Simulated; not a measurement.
# C₆H₁₄O: geometry at several levels

The task, for C₆H₁₄O: geometry at several levels.

Computed with an electronic-structure code (the levels named in each step, unless a step's input says otherwise).

## (1) The starting structure

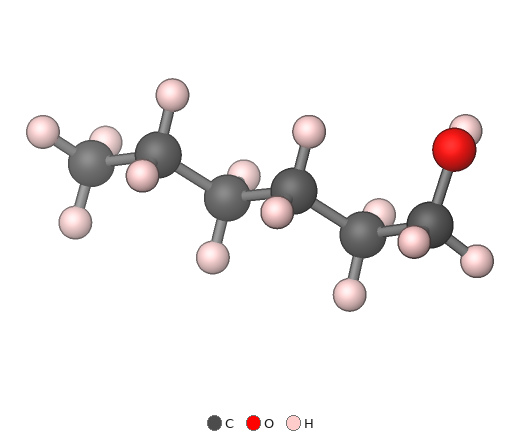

Start, viewed from a chosen angle; carbon dark grey, oxygen red, hydrogen pink.

Coordinates:

```xyz
21

C     3.7206    0.2038   -0.1504
C     2.3817   -0.4052    0.2471
C     1.2099    0.4929   -0.1417
C    -0.1304   -0.0982    0.2867
C    -1.3061    0.8032   -0.0846
C    -2.6463    0.1766    0.3048
O    -2.8965   -1.0442   -0.3500
H     3.8668    1.1599    0.3478
H     3.7624    0.3687   -1.2249
H     4.5390   -0.4561    0.1273
H     2.3659   -0.5707    1.3267
H     2.2650   -1.3773   -0.2371
H     1.3378    1.4731    0.3243
H     1.2145    0.6406   -1.2246
H    -0.2696   -1.0741   -0.1837
H    -0.1290   -0.2527    1.3681
H    -1.2121    1.7667    0.4201
H    -1.2975    0.9892   -1.1632
H    -3.4595    0.8904    0.1014
H    -2.6552   -0.0609    1.3711
H    -2.8357   -0.8988   -1.3010
```

## (2) A rough first relaxation, PBE-D4/def2-SVP

This run stands in another session on the same molecule. It ended at:

```xyz
21

C     3.7603    0.1933   -0.1620
C     2.4086   -0.3971    0.2439
C     1.2158    0.4905   -0.1271
C    -0.1371   -0.0877    0.2938
C    -1.3330    0.7986   -0.0633
C    -2.6848    0.1690    0.2835
O    -2.9028   -1.0803   -0.3519
H     3.9344    1.1748    0.3276
H     3.8156    0.3597   -1.2586
H     4.6016   -0.4729    0.1174
H     2.3953   -0.5825    1.3415
H     2.2768   -1.3970   -0.2270
H     1.3492    1.4965    0.3335
H     1.2169    0.6672   -1.2274
H    -0.2883   -1.0858   -0.1720
H    -0.1366   -0.2708    1.3926
H    -1.2524    1.7838    0.4489
H    -1.3131    1.0305   -1.1551
H    -3.5051    0.8977    0.0640
H    -2.7302   -0.0379    1.3750
H    -2.8649   -0.9230   -1.3133
```

## (3) Relaxation, HF/STO-3G

Input file input.yaml:

```yaml
crystal:
  periodic: [false, false, false]
  atoms:
    - { symbol: C, position_ang: [3.76030259, 0.19328137, -0.16201595] }
    - { symbol: C, position_ang: [2.40856772, -0.397087, 0.24393733] }
    - { symbol: C, position_ang: [1.21583735, 0.49048142, -0.12705048] }
    - { symbol: C, position_ang: [-0.1370897, -0.08768669, 0.29375542] }
    - { symbol: C, position_ang: [-1.33295746, 0.79863342, -0.06332162] }
    - { symbol: C, position_ang: [-2.68484467, 0.1690218, 0.28351465] }
    - { symbol: O, position_ang: [-2.90282969, -1.08025821, -0.35186832] }
    - { symbol: H, position_ang: [3.93439906, 1.17475763, 0.32755647] }
    - { symbol: H, position_ang: [3.81556497, 0.35974326, -1.25857675] }
    - { symbol: H, position_ang: [4.6016208, -0.47287005, 0.11741996] }
    - { symbol: H, position_ang: [2.39531599, -0.58254464, 1.34146883] }
    - { symbol: H, position_ang: [2.27679977, -1.39698944, -0.22701791] }
    - { symbol: H, position_ang: [1.34920112, 1.49654972, 0.33354899] }
    - { symbol: H, position_ang: [1.21688245, 0.6672458, -1.22744971] }
    - { symbol: H, position_ang: [-0.28826089, -1.08583226, -0.17195415] }
    - { symbol: H, position_ang: [-0.1366482, -0.27076102, 1.39261897] }
    - { symbol: H, position_ang: [-1.25244915, 1.78384033, 0.44887827] }
    - { symbol: H, position_ang: [-1.31313805, 1.03049972, -1.15514134] }
    - { symbol: H, position_ang: [-3.50508991, 0.89768376, 0.06402891] }
    - { symbol: H, position_ang: [-2.73024117, -0.03794349, 1.3750477] }
    - { symbol: H, position_ang: [-2.86487291, -0.92297544, -1.31330927] }
basis:
  gaussian: { orbitals: STO-3G }
hamiltonian:
  xc: hf
relax:
  f_tol: 0.004
  max_steps: 150
```

Run with:

```sh
> dft run input.yaml --threads 4 --pin off --max-ram 10240MiB --backend cpu --events-out ev --progress --plain --runs-dir out
```

Standard output, shortened:

```text
Warning: RAYON_NUM_THREADS=4 ignored (pool sized by the plan → 4); use --threads N
[...]
Functional definition: HF
[...]
760 factors; integrals over basis functions are off by at most 1.6e-5 eV
[...]
mean field -8338.81308111 eV, -306.4457284804 hartree, gradient 5.0e-5 eV, S^2 0.000000; 0 other end points of the search recorded, 0 dependent functions left out
[...]
reference -8338.81308111 eV, -306.4457284804 hartree; 29, 29 occupied and 20, 20 virtual orbitals, 760 factors
relax step   1: F+E_penalty+E_count = -8338.81308111 eV  Δ(F+E_penalty+E_count) = +0.000e0 eV  max|allowed force component| = 2.184e0 eV/Å  Δτ_max = 0.0000 Å  (21 SCF iters, accepted)
[...]
relax step   5: F+E_penalty+E_count = -8339.03773059 eV  Δ(F+E_penalty+E_count) = -3.305e-5 eV  max|allowed force component| = 3.706e-3 eV/Å  Δτ_max = 0.0037 Å  (24 SCF iters, accepted)
[...]
relax step   6: F+E_penalty+E_count = -8339.03775011 eV  Δ(F+E_penalty+E_count) = -1.951e-5 eV  max|allowed force component| = 1.953e-3 eV/Å  Δτ_max = 0.0069 Å  (23 SCF iters, accepted)
760 factors; integrals over basis functions are off by at most 1.9e-5 eV
mean field -8339.03775011 eV, -306.4539849136 hartree, gradient 2.2e-5 eV, S^2 0.000000; 1 other end points of the search recorded, 0 dependent functions left out
[...]
reference -8339.03775011 eV, -306.4539849136 hartree; 29, 29 occupied and 20, 20 virtual orbitals, 760 factors
Total energy: -8339.03775011 eV, -306.4539849136 hartree
[...]
Atom 4 at    -1.327029     0.802225    -0.078895 Å, force    -0.000853     0.000223     0.001653 eV/Å
Atom 5 at    -2.692036     0.165187     0.292178 Å, force    -0.001953     0.000571    -0.000367 eV/Å
Atom 6 at    -2.925721    -1.093278    -0.354944 Å, force    -0.000223     0.000082    -0.001619 eV/Å
Atom 7 at     3.927671     1.162093     0.311508 Å, force     0.000380    -0.000073    -0.000144 eV/Å
Atom 8 at     3.805169     0.346500    -1.242393 Å, force     0.000136    -0.000346     0.000386 eV/Å
Atom 9 at     4.584065    -0.458874     0.114719 Å, force    -0.000032     0.000452    -0.000159 eV/Å
Atom 10 at     2.412629    -0.563302     1.332516 Å, force     0.000106     0.000315     0.000430 eV/Å
Atom 11 at     2.290695    -1.375925    -0.214166 Å, force     0.000199     0.000321    -0.000359 eV/Å
Atom 12 at     1.344347     1.476840     0.344956 Å, force     0.000092    -0.000129     0.000728 eV/Å
Atom 13 at     1.223327     0.664581    -1.201877 Å, force    -0.000001    -0.000665    -0.000673 eV/Å
Atom 14 at    -0.263619    -1.074900    -0.173236 Å, force     0.000510    -0.000343    -0.001149 eV/Å
Atom 15 at    -0.137293    -0.266157     1.374467 Å, force     0.000268     0.000817     0.000379 eV/Å
Atom 16 at    -1.241838     1.759211     0.431920 Å, force     0.000250    -0.000334    -0.000529 eV/Å
Atom 17 at    -1.307250     1.004882    -1.148809 Å, force     0.000652    -0.000220    -0.000640 eV/Å
Atom 18 at    -3.493948     0.879572     0.066813 Å, force     0.000128     0.000045     0.000765 eV/Å
Atom 19 at    -2.720840    -0.030430     1.367710 Å, force     0.000158    -0.000536    -0.000033 eV/Å
Atom 20 at    -2.921241    -0.869780    -1.320645 Å, force    -0.000644    -0.000560     0.001125 eV/Å
Dipole moment:     0.063941     0.267185    -0.135639 e Å
```

Wall time 11 s (4 threads of Intel Xeon at 2.50GHz (Skylake/Cascade Lake), shared host); peak memory 0.13 GiB.

Step by step:

| step | E - E(step 1) (eV) | largest force component (eV/Å) |
| --- | --- | --- |
| 1 | 0.0000 | 2.1842 |
| 2 | -0.2183 | 0.3410 |
| 3 | -0.2215 | 0.1288 |
| 4 | -0.2246 | 0.0081 |
| 5 | -0.2247 | 0.0037 |
| 6 | -0.2247 | 0.0020 |

Step 1 is the start.

Before: Bond lengths (14 of 20 bonds, heavy atoms first): C1–C2 1.530 Å, C2–C3 1.532 Å, C3–C4 1.530 Å, C4–C5 1.531 Å, C5–C6 1.531 Å, C6–O7 1.418 Å, C1–H8 1.111 Å, C1–H9 1.110 Å, C1–H10 1.109 Å, C2–H11 1.113 Å, C2–H12 1.113 Å, C3–H13 1.115 Å, C3–H14 1.115 Å, C4–H15 1.112 Å. Angles (14 of 37 angles, heavy atoms first): C1–C2–C3 113.6°, C2–C3–C4 113.8°, C3–C4–C5 114.1°, C4–C5–C6 113.5°, C5–C6–O7 113.4°, C1–C2–H11 109.7°, C1–C2–H12 109.8°, C3–C2–H11 109.0°, C3–C2–H12 109.0°, C2–C1–H8 111.3°, C2–C1–H9 111.3°, C2–C1–H10 111.8°, C2–C3–H13 109.2°, C2–C3–H14 109.3°.

After: Bond lengths (14 of 20 bonds, heavy atoms first): C1–C2 1.541 Å, C2–C3 1.545 Å, C3–C4 1.545 Å, C4–C5 1.544 Å, C5–C6 1.551 Å, C6–O7 1.434 Å, C1–H8 1.086 Å, C1–H9 1.086 Å, C1–H10 1.086 Å, C2–H11 1.088 Å, C2–H12 1.088 Å, C3–H13 1.089 Å, C3–H14 1.088 Å, C4–H15 1.088 Å. Angles (14 of 37 angles, heavy atoms first): C1–C2–C3 112.4°, C2–C3–C4 112.4°, C3–C4–C5 112.4°, C4–C5–C6 112.4°, C5–C6–O7 113.3°, C1–C2–H11 109.3°, C1–C2–H12 109.3°, C3–C2–H11 109.3°, C3–C2–H12 109.3°, C2–C1–H8 110.7°, C2–C1–H9 110.8°, C2–C1–H10 110.6°, C2–C3–H13 109.3°, C2–C3–H14 109.3°.

## (4) Relaxation, HF/6-31G*

input.yaml, as its differences from that of step 3:

```diff
@@ -25,3 +25,3 @@
 basis:
-  gaussian: { orbitals: STO-3G }
+  gaussian: { orbitals: "6-31G*" }
 hamiltonian:
```

Run with:

```sh
> dft run input.yaml --threads 4 --pin off --max-ram 10240MiB --backend cpu --events-out ev --progress --plain --runs-dir out
```

Standard output, shortened:

```text
Warning: RAYON_NUM_THREADS=4 ignored (pool sized by the plan → 4); use --threads N
[...]
[... 1 set-up line as earlier in the session ...]
[...]
1613 factors; integrals over basis functions are off by at most 4.3e-4 eV
[...]
mean field -8441.18362494 eV, -310.2077765769 hartree, gradient 1.0e-5 eV, S^2 0.000000; 0 other end points of the search recorded, 0 dependent functions left out
[...]
reference -8441.18362494 eV, -310.2077765769 hartree; 29, 29 occupied and 104, 104 virtual orbitals, 1613 factors
relax step   1: F+E_penalty+E_count = -8441.18362494 eV  Δ(F+E_penalty+E_count) = +0.000e0 eV  max|allowed force component| = 1.371e0 eV/Å  Δτ_max = 0.0000 Å  (32 SCF iters, accepted)
[...]
relax step   6: F+E_penalty+E_count = -8441.37081843 eV  Δ(F+E_penalty+E_count) = -8.261e-5 eV  max|allowed force component| = 2.424e-3 eV/Å  Δτ_max = 0.0120 Å  (24 SCF iters, accepted)
[...]
Atom 11 at     2.291313    -1.369744    -0.210587 Å, force     0.000239     0.000293    -0.000007 eV/Å
Atom 12 at     1.336635     1.467448     0.349415 Å, force     0.000206    -0.000411    -0.000497 eV/Å
Atom 13 at     1.227363     0.667537    -1.193529 Å, force     0.000062    -0.000073     0.000390 eV/Å
Atom 14 at    -0.253128    -1.080253    -0.183038 Å, force    -0.000005    -0.000364     0.000018 eV/Å
Atom 15 at    -0.138010    -0.284452     1.359682 Å, force    -0.000109     0.000115    -0.000098 eV/Å
Atom 16 at    -1.224314     1.746654     0.411484 Å, force    -0.000371    -0.000184     0.000082 eV/Å
Atom 17 at    -1.303525     0.986886    -1.154037 Å, force    -0.000108     0.000022     0.000384 eV/Å
Atom 18 at    -3.462770     0.892517     0.079382 Å, force     0.000812    -0.000458    -0.000161 eV/Å
Atom 19 at    -2.700419    -0.037274     1.349696 Å, force     0.000332    -0.000109    -0.000579 eV/Å
Atom 20 at    -2.989954    -0.894387    -1.290089 Å, force     0.000408     0.001302     0.002469 eV/Å
Dipole moment:     0.049679     0.305916    -0.170492 e Å
```

Wall time 32 s (4 threads of Intel Xeon at 2.50GHz (Skylake/Cascade Lake), shared host); peak memory 0.38 GiB.

The steps of the relaxation:

| step | energy from step 1 (eV) | largest force component (eV/Å) |
| --- | --- | --- |
| 1 | 0.0000 | 1.3709 |
| 2 | -0.1742 | 0.3311 |
| 3 | -0.1858 | 0.0840 |
| 4 | -0.1867 | 0.0286 |
| 5 | -0.1871 | 0.0243 |
| 6 | -0.1872 | 0.0024 |
| 7 | -0.1872 | 0.0025 |

Step 1 is the start.

Before: Bond lengths (14 of 20 bonds, heavy atoms first): C1–C2 1.530 Å, C2–C3 1.532 Å, C3–C4 1.530 Å, C4–C5 1.531 Å, C5–C6 1.531 Å, C6–O7 1.418 Å, C1–H8 1.111 Å, C1–H9 1.110 Å, C1–H10 1.109 Å, C2–H11 1.113 Å, C2–H12 1.113 Å, C3–H13 1.115 Å, C3–H14 1.115 Å, C4–H15 1.112 Å. Angles (14 of 37 angles, heavy atoms first): C1–C2–C3 113.6°, C2–C3–C4 113.8°, C3–C4–C5 114.1°, C4–C5–C6 113.5°, C5–C6–O7 113.4°, C1–C2–H11 109.7°, C1–C2–H12 109.8°, C3–C2–H11 109.0°, C3–C2–H12 109.0°, C2–C1–H8 111.3°, C2–C1–H9 111.3°, C2–C1–H10 111.8°, C2–C3–H13 109.2°, C2–C3–H14 109.3°.

After: Bond lengths (14 of 20 bonds, heavy atoms first): C1–C2 1.528 Å, C2–C3 1.530 Å, C3–C4 1.530 Å, C4–C5 1.529 Å, C5–C6 1.525 Å, C6–O7 1.405 Å, C1–H8 1.086 Å, C1–H9 1.086 Å, C1–H10 1.086 Å, C2–H11 1.088 Å, C2–H12 1.088 Å, C3–H13 1.089 Å, C3–H14 1.089 Å, C4–H15 1.086 Å. Angles (14 of 37 angles, heavy atoms first): C1–C2–C3 113.0°, C2–C3–C4 113.2°, C3–C4–C5 113.1°, C4–C5–C6 113.5°, C5–C6–O7 113.1°, C1–C2–H11 109.4°, C1–C2–H12 109.4°, C3–C2–H11 109.3°, C3–C2–H12 109.3°, C2–C1–H8 111.2°, C2–C1–H9 111.2°, C2–C1–H10 111.3°, C2–C3–H13 109.2°, C2–C3–H14 109.2°.

## (5) Relaxation, LDA/def2-SVP

input.yaml, as its differences from that of step 4:

```diff
@@ -25,5 +25,5 @@
 basis:
-  gaussian: { orbitals: "6-31G*" }
+  gaussian: { orbitals: def2-SVP }
 hamiltonian:
-  xc: hf
+  xc: lda
 relax:
```

Run with:

```sh
> dft run input.yaml --threads 4 --pin off --max-ram 10240MiB --backend cpu --events-out ev --progress --plain --runs-dir out
```

Standard output, shortened:

```text
Warning: RAYON_NUM_THREADS=4 ignored (pool sized by the plan → 4); use --threads N
[...]
Functional definition: SPW92
[...]
1903 factors; their error is unknown
[...]
mean field -8415.35539448 eV, -309.2586066144 hartree, gradient 1.5e-5 eV, S^2 0.000000; 0 other end points of the search recorded, 0 dependent functions left out
[...]
reference -8415.35543176 eV, -309.2586079844 hartree; 29, 29 occupied and 139, 139 virtual orbitals, 1903 factors
relax step   1: F+E_penalty+E_count = -8415.35539448 eV  Δ(F+E_penalty+E_count) = +0.000e0 eV  max|allowed force component| = 6.021e-1 eV/Å  Δτ_max = 0.0000 Å  (29 SCF iters, accepted)
[...]
relax step   7: F+E_penalty+E_count = -8415.39608129 eV  Δ(F+E_penalty+E_count) = -4.699e-5 eV  max|allowed force component| = 9.352e-3 eV/Å  Δτ_max = 0.0116 Å  (30 SCF iters, accepted)
[...]
Atom 11 at     2.210346    -1.399534    -0.192941 Å, force     0.000099     0.000278     0.000245 eV/Å
Atom 12 at     1.351036     1.507955     0.347428 Å, force    -0.000115    -0.000014    -0.000155 eV/Å
Atom 13 at     1.193156     0.669887    -1.208437 Å, force    -0.000000     0.000067    -0.000114 eV/Å
Atom 14 at    -0.303869    -1.062963    -0.131681 Å, force    -0.000363     0.000039    -0.000323 eV/Å
Atom 15 at    -0.132320    -0.237742     1.428038 Å, force    -0.000354     0.000240    -0.000157 eV/Å
Atom 16 at    -1.265917     1.792177     0.500356 Å, force     0.000397     0.000256    -0.000044 eV/Å
Atom 17 at    -1.273784     1.068158    -1.121716 Å, force    -0.000495    -0.000644     0.000762 eV/Å
Atom 18 at    -3.484084     0.856298     0.024565 Å, force    -0.000226     0.000021     0.000308 eV/Å
Atom 19 at    -2.718310    -0.069231     1.349663 Å, force     0.000528    -0.000138    -0.001003 eV/Å
Atom 20 at    -2.703068    -0.916964    -1.351120 Å, force    -0.000467     0.000444     0.002876 eV/Å
Dipole moment:     0.053060     0.233633    -0.171868 e Å
```

Wall time 25 s (4 threads of Intel Xeon at 2.50GHz (Skylake/Cascade Lake), shared host); peak memory 0.24 GiB.

Relaxation path:

```csv
step,energy from step 1 (eV),largest force component (eV/Å)
1,0.0000,0.6021
2,-0.0332,0.3085
3,-0.0397,0.0666
4,-0.0402,0.0174
5,-0.0405,0.0363
6,-0.0406,0.0158
7,-0.0407,0.0094
8,-0.0407,0.0029
```

Step 1 is the start.

Before: Bond lengths (14 of 20 bonds, heavy atoms first): C1–C2 1.530 Å, C2–C3 1.532 Å, C3–C4 1.530 Å, C4–C5 1.531 Å, C5–C6 1.531 Å, C6–O7 1.418 Å, C1–H8 1.111 Å, C1–H9 1.110 Å, C1–H10 1.109 Å, C2–H11 1.113 Å, C2–H12 1.113 Å, C3–H13 1.115 Å, C3–H14 1.115 Å, C4–H15 1.112 Å. Angles (14 of 37 angles, heavy atoms first): C1–C2–C3 113.6°, C2–C3–C4 113.8°, C3–C4–C5 114.1°, C4–C5–C6 113.5°, C5–C6–O7 113.4°, C1–C2–H11 109.7°, C1–C2–H12 109.8°, C3–C2–H11 109.0°, C3–C2–H12 109.0°, C2–C1–H8 111.3°, C2–C1–H9 111.3°, C2–C1–H10 111.8°, C2–C3–H13 109.2°, C2–C3–H14 109.3°.

After: Bond lengths (14 of 20 bonds, heavy atoms first): C1–C2 1.511 Å, C2–C3 1.513 Å, C3–C4 1.510 Å, C4–C5 1.511 Å, C5–C6 1.512 Å, C6–O7 1.398 Å, C1–H8 1.113 Å, C1–H9 1.113 Å, C1–H10 1.110 Å, C2–H11 1.116 Å, C2–H12 1.116 Å, C3–H13 1.118 Å, C3–H14 1.118 Å, C4–H15 1.116 Å. Angles (14 of 37 angles, heavy atoms first): C1–C2–C3 113.4°, C2–C3–C4 113.8°, C3–C4–C5 114.4°, C4–C5–C6 112.8°, C5–C6–O7 112.8°, C1–C2–H11 110.1°, C1–C2–H12 110.2°, C3–C2–H11 108.9°, C3–C2–H12 108.8°, C2–C1–H8 111.2°, C2–C1–H9 111.2°, C2–C1–H10 112.4°, C2–C3–H13 109.3°, C2–C3–H14 109.2°.

## (6) Relaxation, PBE-D4/def2-SVP

input.yaml, as its differences from that of step 5:

```diff
@@ -27,3 +27,4 @@
 hamiltonian:
-  xc: lda
+  xc: pbe
+  dispersion: d4
 relax:
```

Run with:

```sh
> dft run input.yaml --threads 4 --pin off --max-ram 10240MiB --backend cpu --events-out ev --progress --plain --runs-dir out
```

Standard output, shortened:

```text
Warning: RAYON_NUM_THREADS=4 ignored (pool sized by the plan → 4); use --threads N
[...]
Functional definition: PBE
[...]
1903 factors; their error is unknown
[...]
mean field -8480.11446818 eV, -311.6384586776 hartree, gradient 1.3e-5 eV, S^2 0.000000; 0 other end points of the search recorded, 0 dependent functions left out
[...]
reference -8480.11450811 eV, -311.6384601449 hartree; 29, 29 occupied and 139, 139 virtual orbitals, 1903 factors
relax step   1: F+E_penalty+E_count = -8480.50614145 eV  Δ(F+E_penalty+E_count) = +0.000e0 eV  max|allowed force component| = 2.576e-2 eV/Å  Δτ_max = 0.0000 Å  (30 SCF iters, accepted)
[...]
relax step   5: F+E_penalty+E_count = -8480.50659347 eV  Δ(F+E_penalty+E_count) = -1.789e-5 eV  max|allowed force component| = 3.869e-3 eV/Å  Δτ_max = 0.0041 Å  (23 SCF iters, accepted)
[...]
Atom 11 at     2.261886    -1.396174    -0.205381 Å, force     0.000144    -0.000059     0.000163 eV/Å
Atom 12 at     1.353046     1.503320     0.351488 Å, force    -0.000052     0.000011    -0.000246 eV/Å
Atom 13 at     1.213033     0.677365    -1.210548 Å, force     0.000026    -0.000153     0.000156 eV/Å
Atom 14 at    -0.286273    -1.077364    -0.153128 Å, force    -0.000148     0.000199     0.000038 eV/Å
Atom 15 at    -0.137558    -0.259822     1.410634 Å, force     0.000034    -0.000060    -0.000233 eV/Å
Atom 16 at    -1.267905     1.783738     0.473220 Å, force     0.000246     0.000061    -0.000016 eV/Å
Atom 17 at    -1.300775     1.047155    -1.139327 Å, force    -0.000160     0.000119     0.000129 eV/Å
Atom 18 at    -3.508425     0.882391     0.038091 Å, force    -0.000536     0.000299     0.000334 eV/Å
Atom 19 at    -2.749646    -0.050988     1.359606 Å, force    -0.000029     0.000141    -0.000060 eV/Å
Atom 20 at    -2.844110    -0.921571    -1.334748 Å, force     0.000175     0.000707    -0.000157 eV/Å
Dipole moment:     0.049113     0.236020    -0.165466 e Å
```

It took 26 s on 4 threads of Intel Xeon at 2.50GHz (Skylake/Cascade Lake), shared host; peak memory 0.25 GiB.

Relaxation path:

```
step  E - E(step 1) (eV)  largest force component (eV/Å)
   1              0.0000                          0.0258
   2             -0.0002                          0.0170
   3             -0.0004                          0.0153
   4             -0.0004                          0.0102
   5             -0.0005                          0.0039
   6             -0.0005                          0.0020
```

Step 1 is the start.

Before: Bond lengths (14 of 20 bonds, heavy atoms first): C1–C2 1.530 Å, C2–C3 1.532 Å, C3–C4 1.530 Å, C4–C5 1.531 Å, C5–C6 1.531 Å, C6–O7 1.418 Å, C1–H8 1.111 Å, C1–H9 1.110 Å, C1–H10 1.109 Å, C2–H11 1.113 Å, C2–H12 1.113 Å, C3–H13 1.115 Å, C3–H14 1.115 Å, C4–H15 1.112 Å. Angles (14 of 37 angles, heavy atoms first): C1–C2–C3 113.6°, C2–C3–C4 113.8°, C3–C4–C5 114.1°, C4–C5–C6 113.5°, C5–C6–O7 113.4°, C1–C2–H11 109.7°, C1–C2–H12 109.8°, C3–C2–H11 109.0°, C3–C2–H12 109.0°, C2–C1–H8 111.3°, C2–C1–H9 111.3°, C2–C1–H10 111.8°, C2–C3–H13 109.2°, C2–C3–H14 109.3°.

After: Bond lengths (14 of 20 bonds, heavy atoms first): C1–C2 1.529 Å, C2–C3 1.532 Å, C3–C4 1.530 Å, C4–C5 1.530 Å, C5–C6 1.531 Å, C6–O7 1.419 Å, C1–H8 1.110 Å, C1–H9 1.110 Å, C1–H10 1.109 Å, C2–H11 1.113 Å, C2–H12 1.113 Å, C3–H13 1.114 Å, C3–H14 1.114 Å, C4–H15 1.112 Å. Angles (14 of 37 angles, heavy atoms first): C1–C2–C3 113.6°, C2–C3–C4 113.8°, C3–C4–C5 114.1°, C4–C5–C6 113.5°, C5–C6–O7 113.4°, C1–C2–H11 109.7°, C1–C2–H12 109.8°, C3–C2–H11 109.1°, C3–C2–H12 109.0°, C2–C1–H8 111.3°, C2–C1–H9 111.3°, C2–C1–H10 111.8°, C2–C3–H13 109.3°, C2–C3–H14 109.2°.

## (7) Geometries side by side

```
          level  C1–C2 (Å)  C2–C3 (Å)  C3–C4 (Å)  rotational constants (MHz)  dipole (D)  CPU time
      HF/STO-3G     1.5412     1.5449     1.5448       8222.6, 814.1, 780.47        1.47      37 s
      HF/6-31G*     1.5283     1.5298     1.5296      8563.1, 820.34, 788.32        1.70   1.9 min
   LDA/def2-SVP     1.5110     1.5129     1.5104       8113.6, 851.52, 814.8        1.42      87 s
PBE-D4/def2-SVP     1.5291     1.5319     1.5298      8142.9, 821.81, 787.38        1.40      95 s
```

Constants are for the commonest isotopes at the equilibrium geometry; times are CPU times of the relaxations.

## (8) What came out

| quantity | value |
| --- | --- |
| C1–C2 at PBE-D4/def2-SVP | 1.529 Å |
| C2–C3 at PBE-D4/def2-SVP | 1.532 Å |
| C3–C4 at PBE-D4/def2-SVP | 1.530 Å |

The C1–C2 distance spreads over 0.030 Å, from LDA/def2-SVP (shortest) to HF/STO-3G.
